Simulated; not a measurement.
**Two runs on CH8NOSi**

System: CH8NOSi, multiplicity 2.
Method of the first run: UKS PBE0-D4/def2-TZVPP.

The geometry comes from this level: PBE0-D4/def2-TZVP. Text and figures count atoms from 1; the logs count them from 0 in places.

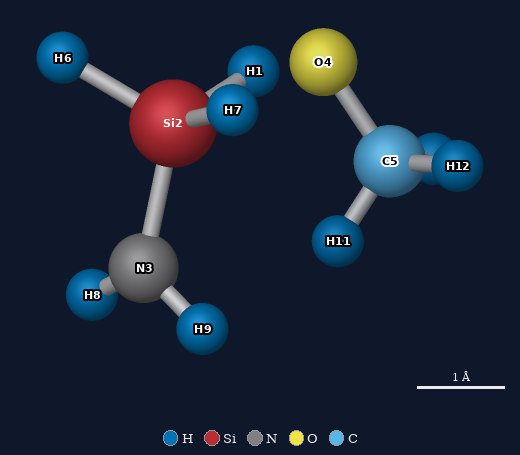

Fig. 1: The input geometry (ball-and-stick view, seen at a tilt; atoms are numbered from 1 in the order of the input).

**The input, the first run**
```yaml
crystal:
  periodic: [false, false, false]
  atoms:
    - {symbol: H, position_ang: [-0.132300, 0.147257, 1.126173]}
    - {symbol: Si, position_ang: [1.328628, 0.484438, 0.734323]}
    - {symbol: N, position_ang: [1.782043, -0.091039, -0.817190]}
    - {symbol: O, position_ang: [-1.547537, -0.527664, 1.061252]}
    - {symbol: C, position_ang: [-2.002342, -0.309841, -0.218380]}
    - {symbol: H, position_ang: [2.209323, -0.146976, 1.751295]}
    - {symbol: H, position_ang: [1.469505, 1.964959, 0.728861]}
    - {symbol: H, position_ang: [1.907668, -1.075564, -0.985812]}
    - {symbol: H, position_ang: [1.489089, 0.390704, -1.651225]}
    - {symbol: H, position_ang: [-2.958946, -0.849960, -0.295262]}
    - {symbol: H, position_ang: [-1.341953, -0.733690, -0.989645]}
    - {symbol: H, position_ang: [-2.203178, 0.747375, -0.444391]}
basis:
  gaussian: {orbitals: def2-TZVPP}
magnetization: {spin_polarized: true, initial_magnetization: 1}
hamiltonian: {xc: pbe0, dispersion: d4}
output: {orbitals: {seedname: orbitals}}
```

Command:
```bash
dft run in.yaml --threads 8 --pin off --events-out ev --progress --plain --max-ram 19148MiB
```

Hardware: 8 threads of AMD EPYC, 23 GiB of memory available, shared host.

**Output (the first run)**
```
Functional definition: PBE0
  parameter a = 0.25
  parameter kappa = 0.804
  parameter beta = 0.06672455060314922
  exchange = (1 - a)*pbe_x(kappa = kappa, mu = beta*pi^2/3) + a*exact_x
  correlation = pbe_c(beta = beta)
1249 factors; their error is unknown
mean field evaluation 1: about -12563.5210 eV, gradient 5.0e1 eV
mean field evaluation 2: about -12549.0622 eV, gradient 7.6e1 eV
mean field evaluation 4: about -12573.4729 eV, gradient 7.6e0 eV
mean field evaluation 8: about -12573.6941 eV, gradient 2.8e-1 eV
mean field evaluation 16: about -12573.7135 eV, gradient 1.2e-3 eV
mean field -12573.71345827 eV, -462.0754468223 hartree, gradient 3.4e-5 eV, S^2 0.756848; 2 other end points of the search recorded, 0 dependent functions left out
reference -12573.71349305 eV, -462.0754481005 hartree; 22, 21 occupied and 225, 226 virtual orbitals, 1249 factors
Total energy: -12573.86488461 eV, -462.0810116377 hartree
```

For the second run the input was changed thus:
```diff
-    - {symbol: H, position_ang: [-0.132300, 0.147257, 1.126173]}
-    - {symbol: Si, position_ang: [1.328628, 0.484438, 0.734323]}
-    - {symbol: N, position_ang: [1.782043, -0.091039, -0.817190]}
-    - {symbol: O, position_ang: [-1.547537, -0.527664, 1.061252]}
-    - {symbol: C, position_ang: [-2.002342, -0.309841, -0.218380]}
-    - {symbol: H, position_ang: [2.209323, -0.146976, 1.751295]}
-    - {symbol: H, position_ang: [1.469505, 1.964959, 0.728861]}
-    - {symbol: H, position_ang: [1.907668, -1.075564, -0.985812]}
-    - {symbol: H, position_ang: [1.489089, 0.390704, -1.651225]}
-    - {symbol: H, position_ang: [-2.958946, -0.849960, -0.295262]}
-    - {symbol: H, position_ang: [-1.341953, -0.733690, -0.989645]}
-    - {symbol: H, position_ang: [-2.203178, 0.747375, -0.444391]}
+    - {symbol: H, position_ang: [-0.891817, -1.090348, 1.252563]}
+    - {symbol: Si, position_ang: [1.703389, 1.258499, 0.058220]}
+    - {symbol: N, position_ang: [1.694994, -0.340946, -0.564665]}
+    - {symbol: O, position_ang: [-1.057126, -1.200143, 0.312859]}
+    - {symbol: C, position_ang: [-1.979392, -0.211209, -0.102334]}
+    - {symbol: H, position_ang: [1.010456, 1.211201, 1.384595]}
+    - {symbol: H, position_ang: [3.121072, 1.694679, 0.241583]}
+    - {symbol: H, position_ang: [0.832394, -0.870554, -0.506130]}
+    - {symbol: H, position_ang: [2.246148, -0.585867, -1.371045]}
+    - {symbol: H, position_ang: [-2.156867, -0.367801, -1.166261]}
+    - {symbol: H, position_ang: [-1.587367, 0.802906, 0.036656]}
+    - {symbol: H, position_ang: [-2.935883, -0.300416, 0.423958]}
```

How does the second run compare with the first run?

With the same method and basis, the second run lies 22.3 kcal/mol lower. The HOMO goes from −6.94 to −5.12 eV. The LUMO goes from −2.98 to −1.55 eV. On the same kind of shared host the second run took about 0.66 times as long.

**Output (the second run)**
```
Functional definition: PBE0
  parameter a = 0.25
  parameter kappa = 0.804
  parameter beta = 0.06672455060314922
  exchange = (1 - a)*pbe_x(kappa = kappa, mu = beta*pi^2/3) + a*exact_x
  correlation = pbe_c(beta = beta)
1249 factors; their error is unknown
mean field evaluation 1: about -12564.5750 eV, gradient 5.2e1 eV
mean field evaluation 2: about -12547.8487 eV, gradient 7.6e1 eV
mean field evaluation 4: about -12574.5784 eV, gradient 4.3e0 eV
mean field evaluation 8: about -12574.6542 eV, gradient 1.3e-1 eV
mean field evaluation 16: about -12574.6723 eV, gradient 1.7e-4 eV
mean field -12574.67225837 eV, -462.1106820760 hartree, gradient 2.3e-5 eV, S^2 0.753335; 0 other end points of the search recorded, 0 dependent functions left out
reference -12574.67229282 eV, -462.1106833421 hartree; 22, 21 occupied and 225, 226 virtual orbitals, 1249 factors
Total energy: -12574.83071007 eV, -462.1165050688 hartree
```

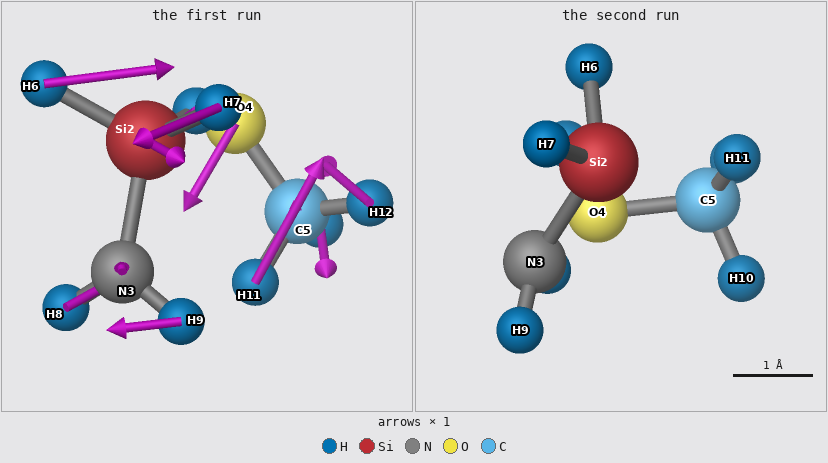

Fig. 2: The two input geometries at one scale (ball-and-stick view, seen at a tilt). The pink arrows on the first give the shifts of the atoms after the best rigid fit, at true length. The atom that moves furthest after the best rigid fit is an H atom (1.90 Å). By element the largest moves are H 1.90 Å, O 1.31 Å, Si 1.03 Å, N 0.19 Å, C 0.15 Å. Among the contacts that change: H–Si 1.550 → 3.698 Å, H–O 1.569 → 0.960 Å, C–O 1.375 → 1.415 Å, C–H 1.101 → 1.090 Å.

**The two runs side by side**

| quantity | the first run | the second run |
| --- | --- | --- |
| outcome | converged | converged |
| total energy (hartree) | −462.081012 | −462.116505 |
| HOMO (eV) | −6.94 | −5.12 |
| LUMO (eV) | −2.98 | −1.55 |
| ⟨S²⟩ | 0.757 | 0.753 |
| basis functions | 247 | 247 |
| wall time (shared host) | 3.7 s | 2.5 s |
